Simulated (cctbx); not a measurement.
# What bonding does to the structure factors of BaTe

BaTe (space group Fm3̄m, No. 225), a = 7.076 Å. Static structure factors of the conventional cell, from a PBE density from GPAW (a 450 eV cutoff and 6 × 6 × 6 k-points), are set against those of free spherical atoms at the same places. The geometry is the one relaxed with PBE. The right panel gives the relative changes of the structure factors for X-rays and for electrons, without the weakest reflections.

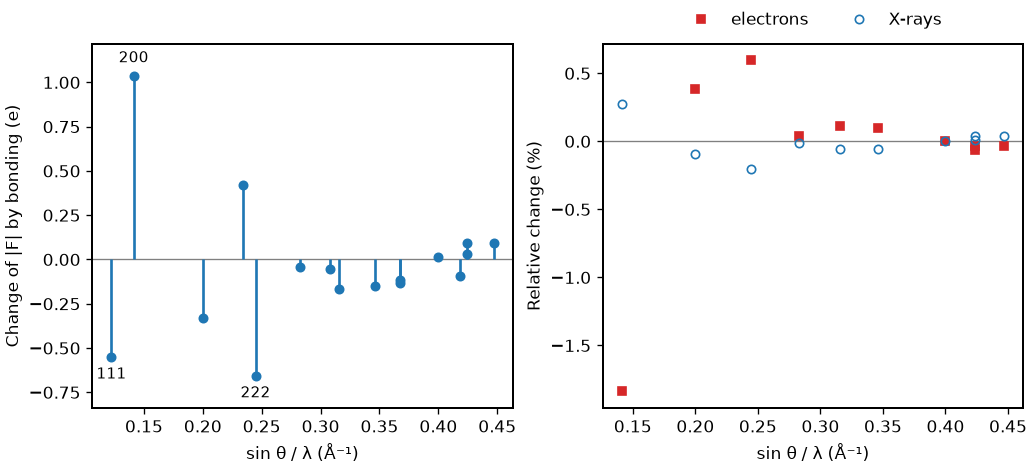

Among the reflections shown the largest change is on 200: |F| goes from 375.55 to 376.59 e, a change of +0.3 %. Past 0.28 Å⁻¹ no reflection shown changes by more than 0.17 e. The outer electrons, which bonding moves, are spread out in space, so they scatter to low angles; the compact cores rule the rest. Electrons feel the nuclei and the electrons together, and at low angles the two nearly cancel, so the same change of density weighs more: for electrons the structure factor of 200 changes by −1.8 %, for X-rays by 0.3 %.

Values given without a source come from calculations.

Measured cost of this study's runs, whether or not they are used above (BaTe), on shared hosts:

| program | run | level | atoms | k-mesh | cutoff | hardware | wall time |
| --- | --- | --- | --- | --- | --- | --- | --- |
| GPAW | SCF and density | PBE | 2 | 6×6×6 | 450 eV | 4 MPI ranks of Arm Neoverse V2 | 4.2 s |
| cctbx | structure factors | – | – | – | – | 1 thread of Arm Neoverse V2 | 0.25 s |

Each time is that of one step. Some steps read the files of earlier runs, which need not all be listed here.
